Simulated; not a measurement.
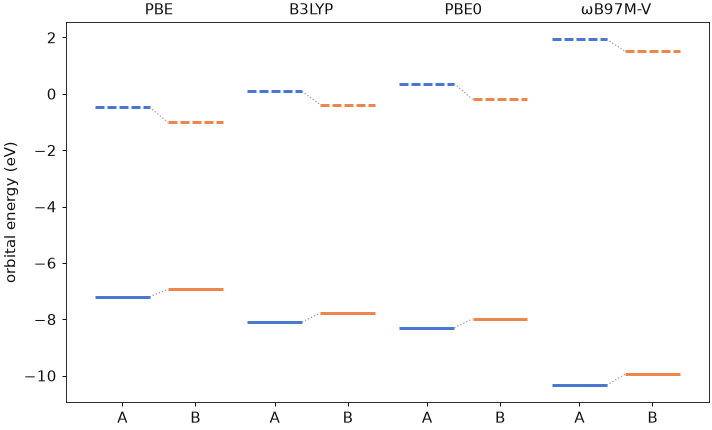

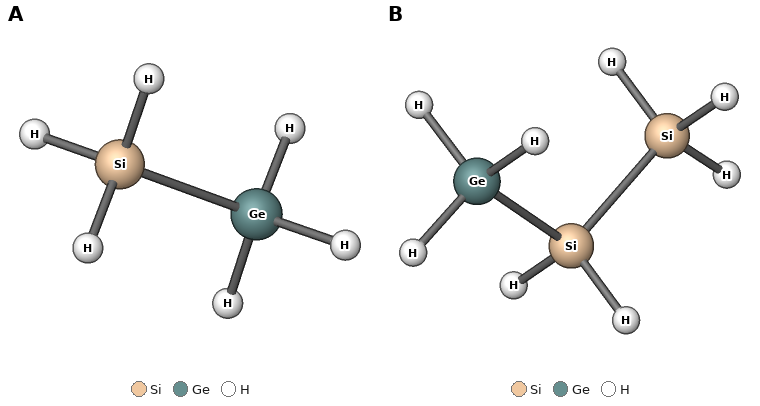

One change: A, GeSiH₆ (SMILES [SiH3][GeH3]), becomes B, GeSi₂H₈ (SMILES [SiH3][SiH2][GeH3]). H on Si is replaced by SiH₃. HOMO (solid) and LUMO (dashed) computed in def2-TZVPP at PBE0-D4/def2-TZVP geometries, both minima by their frequencies, gas phase. Empty levels above zero depend strongly on the basis.

What does the change do to HOMO and LUMO?

Answer. PBE: the HOMO rises by 0.27 eV, the LUMO falls by 0.54 eV, and the separation goes from 6.73 to 5.92 eV. B3LYP: the HOMO rises by 0.32 eV, the LUMO falls by 0.47 eV, and the separation goes from 8.18 to 7.40 eV. PBE0: the HOMO rises by 0.32 eV, the LUMO falls by 0.56 eV, and the separation goes from 8.66 to 7.78 eV. ωB97M-V: the HOMO rises by 0.39 eV, the LUMO falls by 0.43 eV, and the separation goes from 12.28 to 11.46 eV.

Do the functionals agree on the effect?

Answer. They agree on the direction for both levels; the HOMO shift lies between 0.27 and 0.39 eV and the LUMO shift between −0.56 and −0.43 eV, while the separations themselves differ by up to 5.6 eV between functionals.
